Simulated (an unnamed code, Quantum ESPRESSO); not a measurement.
# Conductance against width: a Si chain with one bond drawn out, part 2 of 4

How fast does transmission decay with width? The series: a Si chain with one bond drawn out.

Quantum ESPRESSO 7.5; plane-wave DFT, PBE, GBRV ultrasoft pseudopotentials; cross-check by the unnamed code with PAW datasets.

So far. Step 2 (SCF with pw.x, 0.3 Å): The run needed 18 iterations to bring the estimated error under 1e-07 Ry; the largest force on any atom, held or free, is 0.97 eV/Å.

**3. Transmission with pwcond.x, 0.3 Å**

Level of this step: transmission by pwcond, lead and junction from one cell; plane-wave DFT, PBE, GBRV ultrasoft pseudopotentials (Quantum ESPRESSO).

prefixt takes both regions from one run: the lead from 0 to bdl, the scattering region from bdl to bds (units of alat). ikind = 1 puts the same lead on both sides. The program's T_tot counts both spins in a run without spin; the tables below give T per spin.

The input, j0.cond.in:

```
&inputcond
  outdir = './out'
  prefixt = 'j0.scf'
  tran_file = 'j0.cond.dat'
  bdl = 0.5866666667
  bds = 2.9733333333
  ikind = 1
  ewind = 4.0
  epsproj = 1e-05
  nz1 = 7
  energy0 = 2.0
  denergy = -0.1
/
1
  0.00000000 0.00000000 1.00000000
41
```

Started as:

```bash
$ OMP_NUM_THREADS=1 mpirun -n 4 pwcond.x -in j0.cond.in > j0.cond.out
```

The log of the run:

```text
[banner, memory and clock lines left out]
Program PWCOND v.7.5 starts

          URL

     ./out/j0.scf.save/

     IMPORTANT: XC functional enforced from input :
     Exchange-correlation= PBE
                           (   1   4   3   4   0   0   0)
     Any further DFT definition will be discarded
     Please, verify this is what you really want

     negative rho (up, down):  5.487E-05 0.000E+00
     Reading collected, re-writing distributed wavefunctions

===== INPUT FILE containing all the regions =====

     GEOMETRY:

     lattice parameter (alat)  =      14.1729  a.u.
     the volume                =    8464.9421 (a.u.)^3
     the cross section         =     200.8724 (a.u.)^2
     l of the unit cell        =       2.9733 (alat)
     number of atoms/cell      =           10
     number of atomic types    =            1

     crystal axes: (cart. coord. in units of alat)
               a(1) = (  1.0000  0.0000  0.0000 )
               a(2) = (  0.0000  1.0000  0.0000 )
               a(3) = (  0.0000  0.0000  2.9733 )

   Cartesian axes

     site n.     atom                  positions (alat units)
          1        Si     tau(  1)=(  0.5000  0.5000  2.9733  )
          2        Si     tau(  2)=(  0.5000  0.5000  0.2933  )
          3        Si     tau(  3)=(  0.5000  0.5000  0.5867  )
          4        Si     tau(  4)=(  0.5000  0.5000  0.8800  )
          5        Si     tau(  5)=(  0.5000  0.5000  1.1733  )
          6        Si     tau(  6)=(  0.5000  0.5000  1.5067  )
          7        Si     tau(  7)=(  0.5000  0.5000  1.8000  )
          8        Si     tau(  8)=(  0.5000  0.5000  2.0933  )
          9        Si     tau(  9)=(  0.5000  0.5000  2.3867  )
         10        Si     tau( 10)=(  0.5000  0.5000  2.6800  )

     nr1s                      =           54
     nr2s                      =           54
     nr3s                      =          160
     nr1sx                     =           54
     nr2sx                     =           54
     nr3sx                     =          160
     nr1                       =           60
     nr2                       =           60
     nr3                       =          180
     nr1x                      =           60
     nr2x                      =           60
     nr3x                      =          180

 _______________________________
  Radii of nonlocal spheres:

     type       ibeta     ang. mom.          radius (alat units)
       Si         1         0                    0.1216
       Si         2         0                    0.1216
       Si         3         1                    0.1216
       Si         4         1                    0.1216
       Si         5         2                    0.1216
       Si         6         2                    0.1216
----- General information -----

--- T calc. with identical leads (ikind=1) ---

     nrx                       =           54
     nry                       =           54
     nz1                       =            7

     energy0               =         2.0E+00
     denergy               =        -1.0E-01
     nenergy               =         41
     ecut2d                =         3.4E+01
     ewind                 =         4.0E+00
     epsproj               =         1.0E-05

     number of k_|| points=    1
                       cryst. coord.
        k(    1) = (   0.0000000   0.0000000), wk =   1.0000000
----- Information about left/right lead -----

     nocros                   =           18
     noins                    =           18
     norb                     =           54
     norbf                    =          162
     nrz                      =           32

      iorb      type   ibeta   ang. mom.   m       position (alat)
        1        1       1        0        1   taunew(   1)=(  0.5000  0.5000  0.0000)
        2        1       2        0        1   taunew(   2)=(  0.5000  0.5000  0.0000)
        3        1       3        1        1   taunew(   3)=(  0.5000  0.5000  0.0000)
        4        1       3        1        2   taunew(   4)=(  0.5000  0.5000  0.0000)
        5        1       3        1        3   taunew(   5)=(  0.5000  0.5000  0.0000)
        6        1       4        1        1   taunew(   6)=(  0.5000  0.5000  0.0000)
        7        1       4        1        2   taunew(   7)=(  0.5000  0.5000  0.0000)
        8        1       4        1        3   taunew(   8)=(  0.5000  0.5000  0.0000)
        9        1       5        2        1   taunew(   9)=(  0.5000  0.5000  0.0000)
       10        1       5        2        2   taunew(  10)=(  0.5000  0.5000  0.0000)
       11        1       5        2        3   taunew(  11)=(  0.5000  0.5000  0.0000)
       12        1       5        2        4   taunew(  12)=(  0.5000  0.5000  0.0000)
       13        1       5        2        5   taunew(  13)=(  0.5000  0.5000  0.0000)
       14        1       6        2        1   taunew(  14)=(  0.5000  0.5000  0.0000)
       15        1       6        2        2   taunew(  15)=(  0.5000  0.5000  0.0000)
       16        1       6        2        3   taunew(  16)=(  0.5000  0.5000  0.0000)
       17        1       6        2        4   taunew(  17)=(  0.5000  0.5000  0.0000)
       18        1       6        2        5   taunew(  18)=(  0.5000  0.5000  0.0000)
       19        1       1        0        1   taunew(  19)=(  0.5000  0.5000  0.2933)
       20        1       2        0        1   taunew(  20)=(  0.5000  0.5000  0.2933)
       21        1       3        1        1   taunew(  21)=(  0.5000  0.5000  0.2933)
       22        1       3        1        2   taunew(  22)=(  0.5000  0.5000  0.2933)
       23        1       3        1        3   taunew(  23)=(  0.5000  0.5000  0.2933)
       24        1       4        1        1   taunew(  24)=(  0.5000  0.5000  0.2933)
       25        1       4        1        2   taunew(  25)=(  0.5000  0.5000  0.2933)
       26        1       4        1        3   taunew(  26)=(  0.5000  0.5000  0.2933)
       27        1       5        2        1   taunew(  27)=(  0.5000  0.5000  0.2933)
       28        1       5        2        2   taunew(  28)=(  0.5000  0.5000  0.2933)
       29        1       5        2        3   taunew(  29)=(  0.5000  0.5000  0.2933)
       30        1       5        2        4   taunew(  30)=(  0.5000  0.5000  0.2933)
       31        1       5        2        5   taunew(  31)=(  0.5000  0.5000  0.2933)
       32        1       6        2        1   taunew(  32)=(  0.5000  0.5000  0.2933)
       33        1       6        2        2   taunew(  33)=(  0.5000  0.5000  0.2933)
       34        1       6        2        3   taunew(  34)=(  0.5000  0.5000  0.2933)
[...]
141        1       6        2        2   taunew( 141)=(  0.5000  0.5000  2.0933)
      142        1       6        2        3   taunew( 142)=(  0.5000  0.5000  2.0933)
      143        1       6        2        4   taunew( 143)=(  0.5000  0.5000  2.0933)
      144        1       6        2        5   taunew( 144)=(  0.5000  0.5000  2.0933)
      145        1       1        0        1   taunew( 145)=(  0.5000  0.5000  2.3867)
      146        1       2        0        1   taunew( 146)=(  0.5000  0.5000  2.3867)
      147        1       3        1        1   taunew( 147)=(  0.5000  0.5000  2.3867)
      148        1       3        1        2   taunew( 148)=(  0.5000  0.5000  2.3867)
      149        1       3        1        3   taunew( 149)=(  0.5000  0.5000  2.3867)
      150        1       4        1        1   taunew( 150)=(  0.5000  0.5000  2.3867)
      151        1       4        1        2   taunew( 151)=(  0.5000  0.5000  2.3867)
      152        1       4        1        3   taunew( 152)=(  0.5000  0.5000  2.3867)
      153        1       5        2        1   taunew( 153)=(  0.5000  0.5000  2.3867)
      154        1       5        2        2   taunew( 154)=(  0.5000  0.5000  2.3867)
      155        1       5        2        3   taunew( 155)=(  0.5000  0.5000  2.3867)
      156        1       5        2        4   taunew( 156)=(  0.5000  0.5000  2.3867)
      157        1       5        2        5   taunew( 157)=(  0.5000  0.5000  2.3867)
      158        1       6        2        1   taunew( 158)=(  0.5000  0.5000  2.3867)
      159        1       6        2        2   taunew( 159)=(  0.5000  0.5000  2.3867)
      160        1       6        2        3   taunew( 160)=(  0.5000  0.5000  2.3867)
      161        1       6        2        4   taunew( 161)=(  0.5000  0.5000  2.3867)
      162        1       6        2        5   taunew( 162)=(  0.5000  0.5000  2.3867)
 ngper, shell number =          545          70
 ngper, n2d =          545         118
---  E-Ef =    2.0000000  k =    0.0000000   0.0000000
---  ie =          1  ik =          1
 Nchannels of the left tip =            3
 Right moving states:
   k1(2pi/a)   k2(2pi/a)   E-Ef (eV)
   0.2687594   0.0000015   2.0000000
  -0.3135233   0.0000012   2.0000000
  -0.3135233   0.0000012   2.0000000
 Left moving states:
   k1(2pi/a)   k2(2pi/a)   E-Ef (eV)
  -0.2687595   0.0000015   2.0000000
   0.3135233   0.0000012   2.0000000
   0.3135233   0.0000012   2.0000000

 to transmit
 Band j to band i transmissions and reflections:
    j         i     |T_ij|^2    |R_ij|^2

    1 -->     1     0.89475     0.10525
    1 -->     2     0.00000     0.00000
    1 -->     3     0.00000     0.00000
   Total T_j, R_j =    0.89475  0.10525

    2 -->     1     0.00000     0.00000
    2 -->     2     0.89115     0.04892
    2 -->     3     0.00000     0.05993
   Total T_j, R_j =    0.89115  0.10885

    3 -->     1     0.00000     0.00000
    3 -->     2     0.00000     0.05993
    3 -->     3     0.89115     0.04892
   Total T_j, R_j =    0.89115  0.10885

E-Ef(ev), T(x2 spins) =    2.0000000   5.3541087
---  E-Ef =    1.9000000  k =    0.0000000   0.0000000
---  ie =          2  ik =          1
 Nchannels of the left tip =            3
 Right moving states:
   k1(2pi/a)   k2(2pi/a)   E-Ef (eV)
   0.2620186   0.0000015   1.9000000
  -0.3240427   0.0000012   1.9000000
  -0.3240427   0.0000012   1.9000000
 Left moving states:
   k1(2pi/a)   k2(2pi/a)   E-Ef (eV)
  -0.2620186   0.0000015   1.9000000
   0.3240427   0.0000012   1.9000000
   0.3240427   0.0000012   1.9000000

 to transmit
 Band j to band i transmissions and reflections:
    j         i     |T_ij|^2    |R_ij|^2

    1 -->     1     0.89343     0.10657
    1 -->     2     0.00000     0.00000
    1 -->     3     0.00000     0.00000
   Total T_j, R_j =    0.89343  0.10657

    2 -->     1     0.00000     0.00000
    2 -->     2     0.88964     0.04889
    2 -->     3     0.00000     0.06146
   Total T_j, R_j =    0.88964  0.11036

    3 -->     1     0.00000     0.00000
    3 -->     2     0.00000     0.06146
    3 -->     3     0.88964     0.04889
   Total T_j, R_j =    0.88964  0.11036

E-Ef(ev), T(x2 spins) =    1.9000000   5.3454347
---  E-Ef =    1.8000000  k =    0.0000000   0.0000000
---  ie =          3  ik =          1
 Nchannels of the left tip =            3
 Right moving states:
   k1(2pi/a)   k2(2pi/a)   E-Ef (eV)
   0.2552572   0.0000015   1.8000000
  -0.3347148   0.0000012   1.8000000
  -0.3347148   0.0000012   1.8000000
 Left moving states:
   k1(2pi/a)   k2(2pi/a)   E-Ef (eV)
  -0.2552572   0.0000015   1.8000000
   0.3347148   0.0000012   1.8000000
   0.3347148   0.0000012   1.8000000

 to transmit
 Band j to band i transmissions and reflections:
    j         i     |T_ij|^2    |R_ij|^2

    1 -->     1     0.89200     0.10800
    1 -->     2     0.00000     0.00000
    1 -->     3     0.00000     0.00000
   Total T_j, R_j =    0.89200  0.10800

    2 -->     1     0.00000     0.00000
    2 -->     2     0.88783     0.04895
    2 -->     3     0.00000     0.06322
   Total T_j, R_j =    0.88783  0.11217

    3 -->     1     0.00000     0.00000
    3 -->     2     0.00000     0.06322
    3 -->     3     0.88783     0.04895
   Total T_j, R_j =    0.88783  0.11217

E-Ef(ev), T(x2 spins) =    1.8000000   5.3353070
[... further energies and points left out ...]
---  E-Ef =   -1.8000000  k =    0.0000000   0.0000000
---  ie =         39  ik =          1
 Nchannels of the left tip =            0
 Right moving states:
   k1(2pi/a)   k2(2pi/a)   E-Ef (eV)
 Left moving states:
   k1(2pi/a)   k2(2pi/a)   E-Ef (eV)

 to transmit
          E-Ef(ev), T =   -1.8000000   0.0000000
---  E-Ef =   -1.9000000  k =    0.0000000   0.0000000
---  ie =         40  ik =          1
 Nchannels of the left tip =            0
 Right moving states:
   k1(2pi/a)   k2(2pi/a)   E-Ef (eV)
 Left moving states:
   k1(2pi/a)   k2(2pi/a)   E-Ef (eV)

 to transmit
          E-Ef(ev), T =   -1.9000000   0.0000000
---  E-Ef =   -2.0000000  k =    0.0000000   0.0000000
---  ie =         41  ik =          1
 Nchannels of the left tip =            0
 Right moving states:
   k1(2pi/a)   k2(2pi/a)   E-Ef (eV)
 Left moving states:
   k1(2pi/a)   k2(2pi/a)   E-Ef (eV)

 to transmit
          E-Ef(ev), T =   -2.0000000   0.0000000
   T_tot     2.00000      0.53541E+01
   T_tot     1.90000      0.53454E+01
   T_tot     1.80000      0.53353E+01
   T_tot     1.70000      0.53236E+01
   T_tot     1.60000      0.53106E+01
   T_tot     1.50000      0.52965E+01
   T_tot     1.40000      0.52821E+01
   T_tot     1.30000      0.52683E+01
   T_tot     1.20000      0.52564E+01
   T_tot     1.10000      0.52477E+01
   T_tot     1.00000      0.52435E+01
   T_tot     0.90000      0.52450E+01
   T_tot     0.80000      0.52532E+01
   T_tot     0.70000      0.52679E+01
   T_tot     0.60000      0.52878E+01
   T_tot     0.50000      0.52972E+01
   T_tot     0.40000      0.53613E+01
   T_tot     0.30000      0.53878E+01
   T_tot     0.20000      0.54097E+01
   T_tot     0.10000      0.54197E+01
   T_tot    -0.00000      0.54105E+01
   T_tot    -0.10000      0.53747E+01
   T_tot    -0.20000      0.53064E+01
   T_tot    -0.30000      0.52011E+01
   T_tot    -0.40000      0.50565E+01
   T_tot    -0.50000      0.48710E+01
   T_tot    -0.60000      0.46392E+01
   T_tot    -0.70000      0.43399E+01
   T_tot    -0.80000      0.39004E+01
   T_tot    -0.90000      0.30510E+01
   T_tot    -1.00000      0.20993E+01
   T_tot    -1.10000      0.14855E+01
   T_tot    -1.20000      0.81437E+00
   T_tot    -1.30000      0.20324E+00
   T_tot    -1.40000      0.00000E+00
   T_tot    -1.50000      0.00000E+00
   T_tot    -1.60000      0.00000E+00
   T_tot    -1.70000      0.00000E+00
   T_tot    -1.80000      0.00000E+00
   T_tot    -1.90000      0.00000E+00
   T_tot    -2.00000      0.00000E+00

Note: The following floating-point exceptions are signalling: IEEE_UNDERFLOW_FLAG
Note: The following floating-point exceptions are signalling: IEEE_UNDERFLOW_FLAG
Note: The following floating-point exceptions are signalling: IEEE_UNDERFLOW_FLAG
Note: The following floating-point exceptions are signalling: IEEE_UNDERFLOW_FLAG
```

Read from the output:

* lead channels at the Fermi level, one spin: 3
* transmission at the Fermi level, one spin: 2.705
* conductance: 2.705 G₀

Per spin. The open channels by energy, zero at the Fermi level:

| energy (eV) | open channels |
| --- | --- |
| -2.00 | 0 |
| -1.80 | 0 |
| -1.50 | 0 |
| -1.30 | 2 |
| -1.10 | 2 |
| -0.80 | 3 |
| -0.60 | 3 |
| -0.40 | 3 |
| -0.10 | 3 |
| 0.00 | 3 |
| 0.10 | 3 |
| 0.40 | 3 |
| 0.60 | 3 |
| 0.80 | 3 |
| 1.10 | 3 |
| 1.30 | 3 |
| 1.50 | 3 |
| 1.80 | 3 |
| 2.00 | 3 |

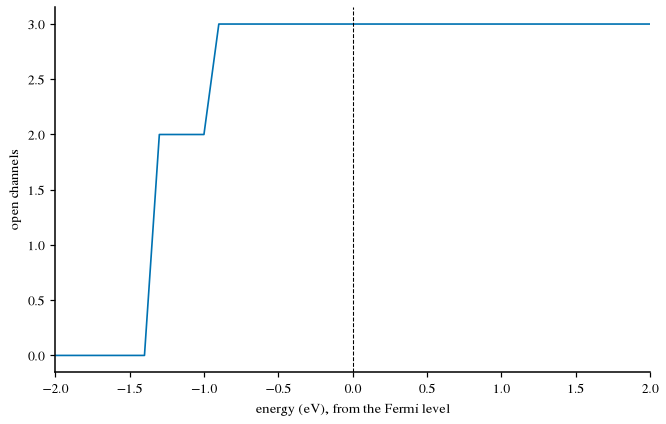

Open channels, plotted against energy.

Per spin. Transmission against energy, zero at the Fermi level:

| energy (eV) | transmission |
| --- | --- |
| -2.00 | 0 |
| -1.80 | 0 |
| -1.50 | 0 |
| -1.30 | 0.102 |
| -1.10 | 0.743 |
| -0.80 | 1.95 |
| -0.60 | 2.32 |
| -0.40 | 2.53 |
| -0.10 | 2.69 |
| 0.00 | 2.71 |
| 0.10 | 2.71 |
| 0.40 | 2.68 |
| 0.60 | 2.64 |
| 0.80 | 2.63 |
| 1.10 | 2.62 |
| 1.30 | 2.63 |
| 1.50 | 2.65 |
| 1.80 | 2.67 |
| 2.00 | 2.68 |

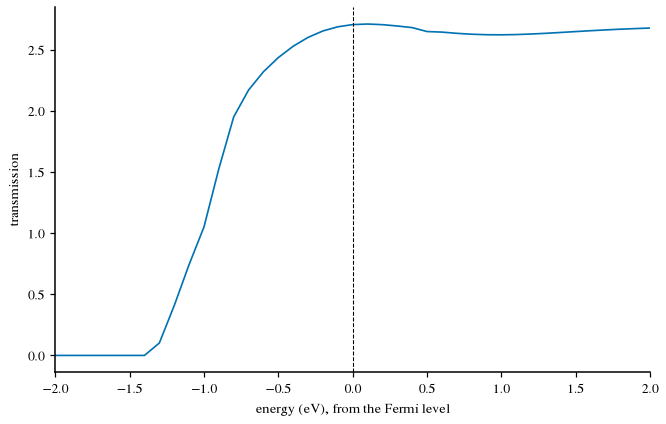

Transmission against energy.

(Part 2 of 4 ends here.)

[Logs are printed without paths, hosts, clocks, repeated set-up lines and the standing remarks that a program may print on its own settings, such as how far it seeks lower states.]

[Hosts, paths, dates, database ids (printed as entryN), source tags and the programs' standing remarks are cut or masked in the printed files.]

[Maps of the electrostatic potential energy from the unnamed code leave out the sawtooth potential of an applied field or a dipole correction, so their vacuum need not be flat; planar profiles and work functions include it.]
